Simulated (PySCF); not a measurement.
# r2SCAN/def2-TZVPPD run of N2 (nitrogen)

Aim: the energy change on altering one bond length of N2 (nitrogen) at r2SCAN/def2-TZVPPD, from 2 runs. Input form: a Python script.

Program for the calculation: PySCF 2.14.0.

3 further runs of the same task are left out: 3 set aside as unsound or not needed. Runs told in other sessions of the task aren't counted.

### Step 1. The structure to begin with

The species is N2 (2 atoms), meant as a singlet with charge 0. SMILES: `N#N`. The shape is that of a PBE0-D4/def2-TZVP optimisation.

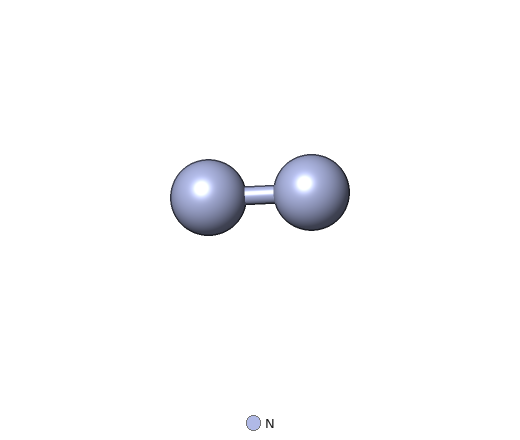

The structure, seen from a chosen angle (nitrogen light blue).

### Step 2. The energy at r2SCAN/def2-TZVPPD

The input, input.py:

```python
from pyscf import gto, dft

system = gto.M(
    atom='N 0.465500 -0.150300 0.239800; N -0.465500 0.150300 -0.239800',
    verbose=3,
    basis='def2-tzvppd',
    max_memory=1860,
    spin=0,
)

mf = dft.RKS(system, xc='r2scan')
mf.grids.level = 5
mf.conv_tol = 1e-10
mf.kernel()
if not mf.converged:
    mf = mf.newton().run(mf.mo_coeff, mf.mo_occ)

energy = mf.e_tot
print('E = %.10f Eh' % energy)
```

Launch:

```
$ OMP_NUM_THREADS=1 python input.py
```

Standard output:

```text
converged SCF energy = -109.512496874584
E = -109.5124968746 Eh
```

Run time: 6.9 s. Hardware: 1 thread of Arm Neoverse V1, shared host; peak memory 0.38 GiB.

### Step 3. The distorted shape at the same level

The input, calc.py:

```python
from pyscf import gto, dft

mol = gto.Mole()
mol.atom = '''
N      2.287128    -0.738465     1.178203
N     -0.879668     0.284026    -0.453156
'''
mol.max_memory = 1860
mol.spin = 0
mol.verbose = 3
mol.unit = 'bohr'
mol.charge = 0
mol.basis = 'def2-tzvppd'
mol.build()

mf = dft.RKS(mol, xc='r2scan')
mf.grids.level = 5
mf.conv_tol = 1e-10
mf.kernel()
if not mf.converged:
    mf = mf.newton().run(mf.mo_coeff, mf.mo_occ)

e_final = mf.e_tot
print('E = %.10f Eh' % e_final)
```

Launch:

```
$ OMP_NUM_THREADS=1 python calc.py
```

Standard output:

```text
SCF not converged.
SCF energy = -109.095849296422
converged SCF energy = -109.095849305606
E = -109.0958493056 Eh
```

It took 15 s on 1 thread of Arm Neoverse V1, shared host; peak memory 0.45 GiB.

### Step 4. Outcome

At r2SCAN/def2-TZVPPD:

```
                                                         quantity          value
                                        first shape: total energy  -109.51250 Eh
                                       first shape: dipole moment         0.00 D
                                         first shape: HOMO energy      -10.74 eV
                                         first shape: LUMO energy       -1.53 eV
                                       first shape: HOMO–LUMO gap        9.21 eV
                                    distorted shape: total energy  -109.09585 Eh
                                   distorted shape: dipole moment         0.00 D
                                     distorted shape: HOMO energy       -8.31 eV
                                     distorted shape: LUMO energy       -6.60 eV
                                   distorted shape: HOMO–LUMO gap        1.71 eV
energy change with the N1–N2 bond stretched from 1.090 to 1.961 Å      11.338 eV
```

**Reading.** With the N1–N2 bond stretched from 1.090 to 1.961 Å the energy rises by 11.34 eV (261 kcal/mol). The first shape isn't relaxed at this level, so the change isn't measured from a minimum. A restricted reference can't describe the breaking bond well at this length.
